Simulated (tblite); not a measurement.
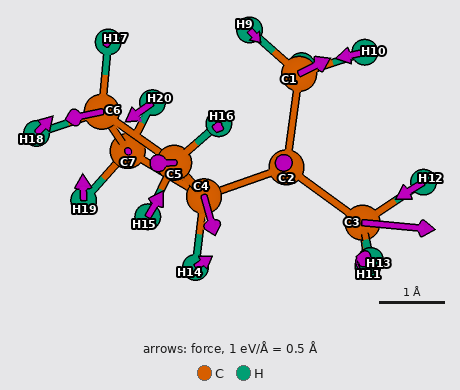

Starting geometry of C7H13 (multiplicity 2) with the computed forces as purple arrows. The picture is a ball-and-stick view, seen at a tilt.

Method: tblite 0.8.0, GFN2-xTB geometry optimisation, gas phase. 

What follows when this structure is relaxed?

It isn't relaxed: the largest force vector, on a C atom, is 2.57 eV/Å. The final displacements have little in common with the starting forces (cosine between the two patterns 0.13). After 111 geometry steps the energy has fallen by 56.4 kJ/mol. The largest move after the best rigid fit is that of an H atom, 0.69 Å. Largest moves by element: H 0.69 Å, C 0.33 Å. Some distances before and after: C–C 1.505 → 1.558 Å, C–H 1.136 → 1.088 Å, C–C 1.523 → 1.560 Å, C–C 1.498 → 1.533 Å. Among the angles between lasting bonds that change: H–C–H 116.7° → 108.9°, C–C–C 111.4° → 118.1°, C–C–H 117.7° → 111.2°. Groups turn about C–C by about 25°, C–C by about 20°.

Timing: the GFN2-xTB geometry optimisation behind this (20 atoms in its input) took 0.52 s of wall time on one thread of Arm Neoverse V2, with a peak memory of 0.18 GiB. The host was shared with other jobs.
